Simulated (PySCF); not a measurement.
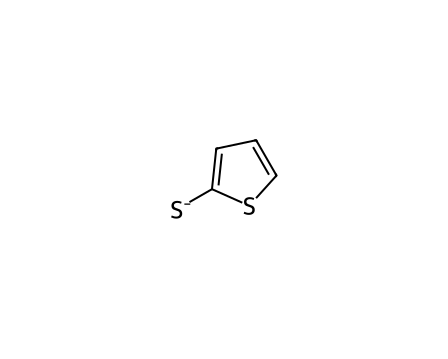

The species has charge −1 and is a spin singlet. The computed structure is the end point of a PBE0-D3(BJ)/def2-SVP optimisation. No frequency run is at hand to confirm it as a minimum. Level of theory: ωB97X-D/def2-SVPD in methanol (IEF-PCM) (PySCF 2.14.0). Excitations: vertical, linear response.

> Give the HOMO energy (Kohn–Sham orbital) at this level.

−6.56 eV.

> Estimate the lowest vertical singlet excitation.

4.10 eV.

> What is the mean static polarisability?

153.2 bohr³.

Time and hardware: the TDDFT wB97X-D/def2-SVPD run behind this (9 atoms in its input) needed 15 s of wall time on one thread of Intel Xeon Platinum 8488C, with a peak memory of 0.78 GiB. The host was shared with other jobs.
